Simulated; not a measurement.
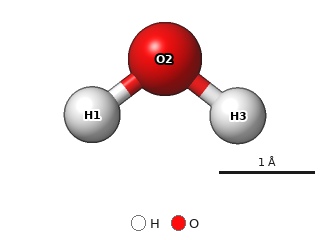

Fig. 1: The structure as given in the input (ball-and-stick view, seen on its broad side; atoms are numbered from 1 in the order of the input). Bond lengths as drawn: H–O 0.97 Å.

## H$_{2}$O: geometry relaxation

H$_{2}$O, computed with RKS PBE-D4/def2-SVPD.

Figures and captions count atoms from 1; the log counts them from 0 in places.

Input file
```yaml
crystal:
  periodic: [false, false, false]
  atoms:
    - { symbol: H, position_ang: [-0.004442, 0.0, -0.009228] }
    - { symbol: O, position_ang: [-0.003186, 0.0, 0.962675] }
    - { symbol: H, position_ang: [0.937628, 0.0, 1.206553] }
basis:
  gaussian: { orbitals: def2-SVPD }
hamiltonian:
  xc: pbe
  dispersion: d4
output:
  forces: true
relax:
  f_tol: 0.003
  max_steps: 120
```

Hardware: 1 thread of Arm Neoverse V1, 24 GiB of memory available, shared host.

Launch command:
```bash
dft run input.yaml --threads 1 --pin off --max-ram 2560MiB --backend cpu --events-out ev --progress --plain --runs-dir out
```

What the program printed
```
The last accepted step is kept in [file] (removed where the run ends without a failure and the disk answers)
Engine: dft, aarch64-unknown-linux-gnu
Functional definition: PBE
  parameter kappa = 0.804
  parameter beta = 0.06672455060314922
  exchange = pbe_x(kappa = kappa, mu = beta*pi^2/3)
  correlation = pbe_c(beta = beta)
313 factors; their error is unknown
mean field evaluation 1: about -2070.7833 eV, gradient 5.5e1 eV
mean field evaluation 2: about -2043.9233 eV, gradient 1.3e2 eV
mean field evaluation 4: about -2076.1299 eV, gradient 6.8e-1 eV
mean field evaluation 8: about -2076.1182 eV, gradient 1.3e-1 eV
mean field -2076.11827441 eV, -76.2959393412 hartree, gradient 1.7e-5 eV, S^2 0.000000; 0 other end points of the search recorded, 0 dependent functions left out
the calculation of the forces begins
reference -2076.11830484 eV, -76.2959404595 hartree; 5, 5 occupied and 34, 34 virtual orbitals, 313 factors
relax step   1: F+E_penalty+E_count = -2076.12364083 eV  Δ(F+E_penalty+E_count) = +0.000e0 eV  max|allowed force component| = 2.038e-2 eV/Å  Δτ_max = 0.0000 Å  (23 SCF iters, accepted)
these checks for a lower state are left out or cut short: starts, cluster_reference, orbital_swaps, neighbouring_geometries, increment
313 factors; their error is unknown
mean field evaluation 16: about -2076.1308 eV, gradient 1.4e-1 eV
mean field -2076.11828518 eV, -76.2959397367 hartree, gradient 2.4e-5 eV, S^2 0.000000; 0 other end points of the search recorded, 0 dependent functions left out
the calculation of the forces begins
reference -2076.11831560 eV, -76.2959408549 hartree; 5, 5 occupied and 34, 34 virtual orbitals, 313 factors
relax step   2: F+E_penalty+E_count = -2076.12365244 eV  Δ(F+E_penalty+E_count) = -1.161e-5 eV  max|allowed force component| = 1.180e-2 eV/Å  Δτ_max = 0.0003 Å  (16 SCF iters, accepted)
these checks for a lower state are left out or cut short: starts, cluster_reference, orbital_swaps, neighbouring_geometries, increment
313 factors; their error is unknown
mean field -2076.11829027 eV, -76.2959399239 hartree, gradient 3.4e-5 eV, S^2 0.000000; 0 other end points of the search recorded, 0 dependent functions left out
the calculation of the forces begins
reference -2076.11832069 eV, -76.2959410419 hartree; 5, 5 occupied and 34, 34 virtual orbitals, 313 factors
relax step   3: F+E_penalty+E_count = -2076.12365866 eV  Δ(F+E_penalty+E_count) = -6.226e-6 eV  max|allowed force component| = 7.533e-4 eV/Å  Δτ_max = 0.0005 Å  (16 SCF iters, accepted)
313 factors; their error is unknown
mean field evaluation 32: about -2076.1308 eV, gradient 1.5e-1 eV
```

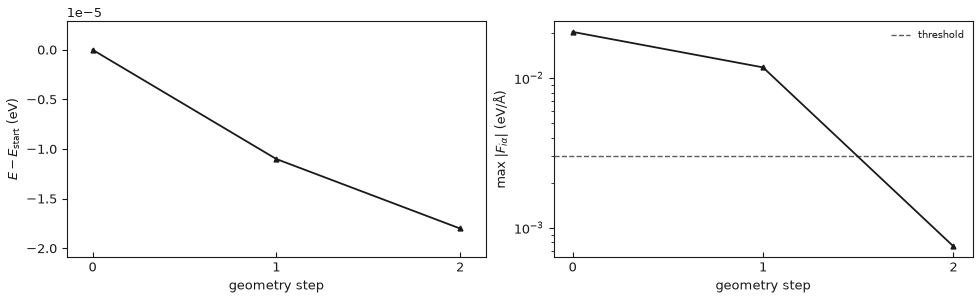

Fig. 2: Progress of the relaxation, step by step (the first geometry is step 0 here and step 1 in the log). The atoms keep their places after the best rigid fit (all moves are under 0.005 Å). Over 2 geometry steps the energy falls by next to nothing (0.0 eV). Largest force component: 0.02 eV/Å at the start, 0.00075 eV/Å at the end.

```
mean field -2076.11829027 eV, -76.2959399239 hartree, gradient 3.4e-5 eV, S^2 0.000000; 1 other end points of the search recorded, 0 dependent functions left out
the calculation of the forces begins
reference -2076.11832069 eV, -76.2959410419 hartree; 5, 5 occupied and 34, 34 virtual orbitals, 313 factors
Total energy: -2076.12368909 eV, -76.2961383267 hartree
Atom 0 at    -0.003664    -0.000000    -0.008914 Å, force    -0.000140     0.000000    -0.000753 eV/Å
Atom 1 at    -0.003854    -0.000000     0.963193 Å, force    -0.000555    -0.000000     0.000430 eV/Å
Atom 2 at     0.937518     0.000000     1.205721 Å, force     0.000694     0.000000     0.000324 eV/Å
Dipole moment:     0.302693    -0.000000    -0.234546 e Å
```

Trajectory as extended XYZ (Å, eV, eV/Å), 3 frames, from step=1 to step=3
```
3
Properties=species:S:1:pos:R:3:forces:R:3 step=1 energy=-2076.12364
H    -0.0044    0.0000   -0.0092    0.0115   0.0000  -0.0062
O    -0.0032    0.0000    0.9627   -0.0204   0.0000   0.0158
H     0.9376    0.0000    1.2066    0.0089   0.0000  -0.0096
3
Properties=species:S:1:pos:R:3:forces:R:3 step=2 energy=-2076.12365
H    -0.0041    0.0000   -0.0091    0.0068   0.0000  -0.0034
O    -0.0035    0.0000    0.9629   -0.0118   0.0000   0.0091
H     0.9376    0.0000    1.2062    0.0050   0.0000  -0.0058
3
Properties=species:S:1:pos:R:3:forces:R:3 step=3 energy=-2076.12366
H    -0.0037    0.0000   -0.0089   -0.0001   0.0000  -0.0008
O    -0.0039    0.0000    0.9632   -0.0006   0.0000   0.0004
H     0.9375    0.0000    1.2057    0.0007   0.0000   0.0003
```

Summary

| quantity | value |
| --- | --- |
| outcome | converged |
| total energy | −2076.1237 eV |
| mean-field energy | −2076.1183 eV |
| largest force (length of the vector) at the end | 0.001 eV/Å |
| wall time | 1.1 s |
| peak memory | 0.081 GiB |
